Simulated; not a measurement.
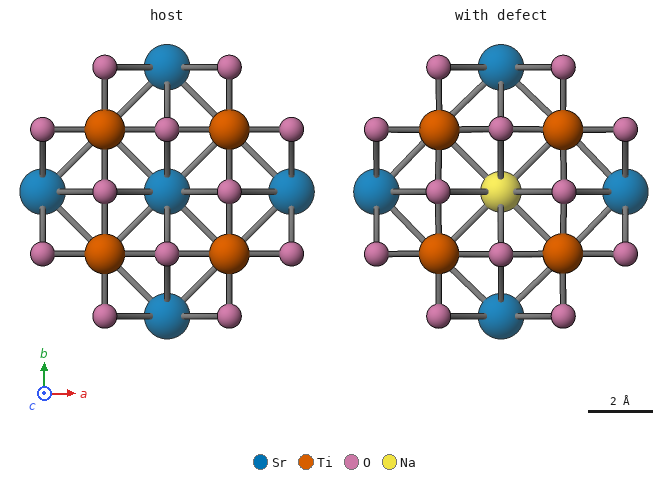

Left: perfect SrTiO₃. Right: the same region with one point defect, after relaxing the atoms in a supercell of 40 sites. The picture is a ball-and-stick view of the atoms within 5.4 Å of one point, in a slice 5.0 Å thick across the line of sight, seen along the c axis.

Computed with DFT, PBEsol, PAW, plane waves. Set-up: plane-wave cutoff 420 eV; k-point mesh 1 × 1 × 1; mesh shifted by (0.25, 0.25, 0.25); collinear spin. Fermi-Dirac smearing of 0.01 eV. A uniform background neutralises the charged cell. The axes drawn are those of the host's conventional cell.

Which defect is it?

A strontium atom is replaced by sodium.

The charge state of the cell is +1.

How does the lattice respond?

In the host the Sr atom has 12 O at 2.75 Å; the Na atom ends with 12 O at 2.76 to 2.81 Å. Of the host's atoms, an oxygen atom moves furthest from its site, by 0.06 Å. The cell ends without a net magnetic moment.

Limits of the set-up: the periodic images lie only 7.8 Å apart, so the values are limited by the cell's size; the cell is charged, on a uniform background, and energies carry no finite-size correction.

Timing: the PBEsol relaxation behind this (40 atoms in its input) took 56 s on 7 threads of Arm Neoverse V2. The command was `dft run in.yaml --threads 7 --pin off --max-ram 13300MiB --runs-dir r --events-out ev --progress --plain`. The machine was shared, so the time is rough. The program was a development build.
